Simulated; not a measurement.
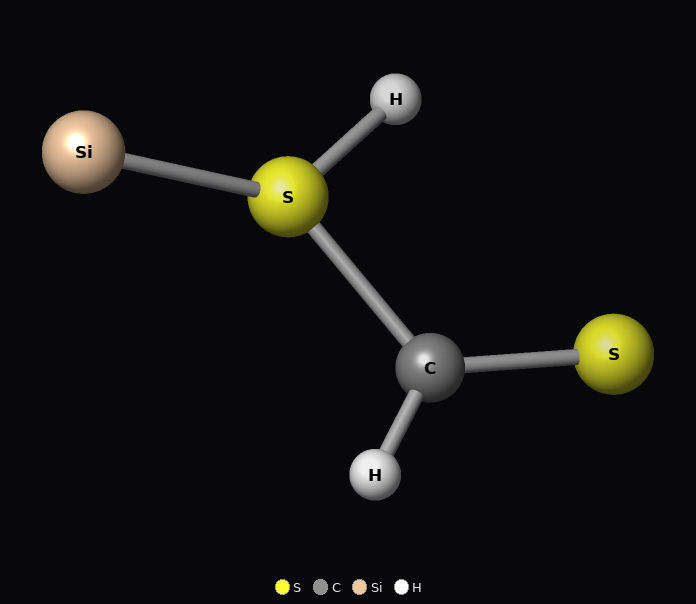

The picture shows a molecular structure as a ball-and-stick model.

> Which formula does it have?

CH2S2Si, 6 atoms: 1 carbon, 2 hydrogen, 2 sulfur and 1 silicon.

> How many bonds of each kind are drawn?

2 C–S, 1 C–H, 1 S–Si, 1 S–H. Sticks follow a distance rule.

> Which point group does it belong to?

C1.

> How many sets of symmetry-equivalent atoms are there?

6: 1 S, 1 C, 1 Si, 1 S, 1 H, 1 H.

The parts below concern this one geometry. Atoms keep their numbers from picture to picture. The geometry was computed by an optimisation with PBE0-D4/def2-TZVP. No frequency run is at hand to confirm it as a minimum.

**Shape**

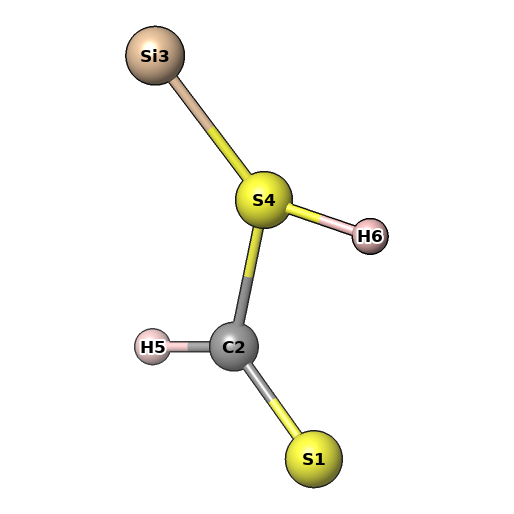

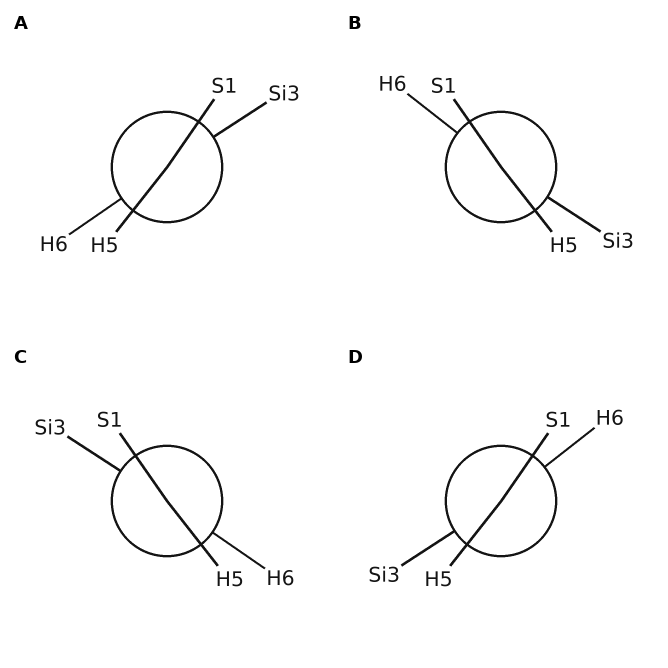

Depth is shown by fading: the farther an atom, the more it takes the colour of the background. Bonds that would overlap in a projection are set slightly apart. No frequency run is at hand to confirm it as a minimum.

> Which Newman projection shows the view along C2–S4, with C2 in front?

D. The torsion angle S1–C2–S4–Si3 is −158°, antiperiplanar (anti).

**Dipole moment**

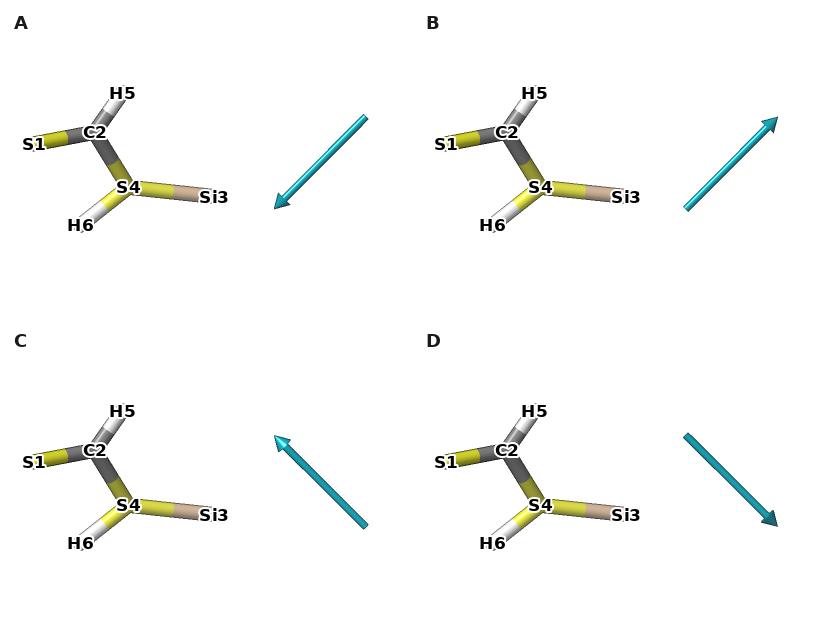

The same molecule four times, each with an arrow. No frequency run is at hand to confirm it as a minimum. Level of theory: RKS PBE0-D4/def2-TZVP.

> Which arrow points along the dipole moment, from the negative to the positive end?

C. The dipole moment is 0.43 D; it points from the side of Si3 to the side of S1 (the outermost atoms at the two ends).

**Electronic properties**

No frequency run is at hand to confirm it as a minimum. Level of theory: RKS PBE0-D4/def2-TZVPP.

> Give the LUMO energy (Kohn–Sham orbital) at this level.

−3.21 eV.

> What is the HOMO energy (Kohn–Sham orbital)?

−5.16 eV.

**Charges**

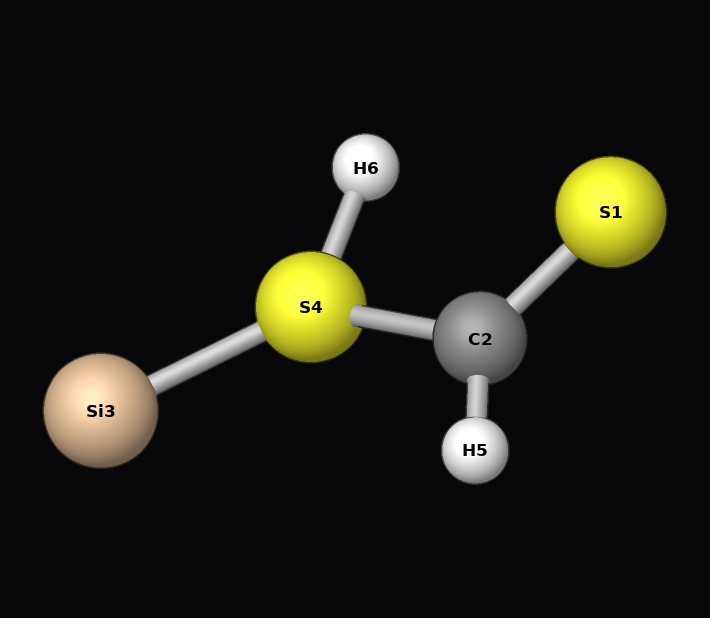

The questions are on Mulliken charges. No frequency run is at hand to confirm it as a minimum. Method: RKS PBE0-D4/def2-TZVP.

Give the Mulliken charges atom by atom.

| atom | value (e) |
| --- | --- |
| S1 | −0.12 |
| C2 | −0.03 |
| Si3 | −0.09 |
| S4 | −0.04 |
| H5 | 0.16 |
| H6 | 0.12 |

Mulliken values depend strongly on the basis set and can even reverse the polarity of a bond.

Wall times with 6 atoms in the input: PBE0-D4/def2-TZVPP, 7 s; PBE0-D4/def2-TZVP, 2.8 min. They ran on 2 threads of Arm Neoverse N1. Launch command: `dft run in.yaml --threads 2 --pin off --events-out ev --progress --plain --max-ram 4352MiB`. This isn't a like-for-like benchmark. The hosts were shared, so the times are rough. The program was a development build.
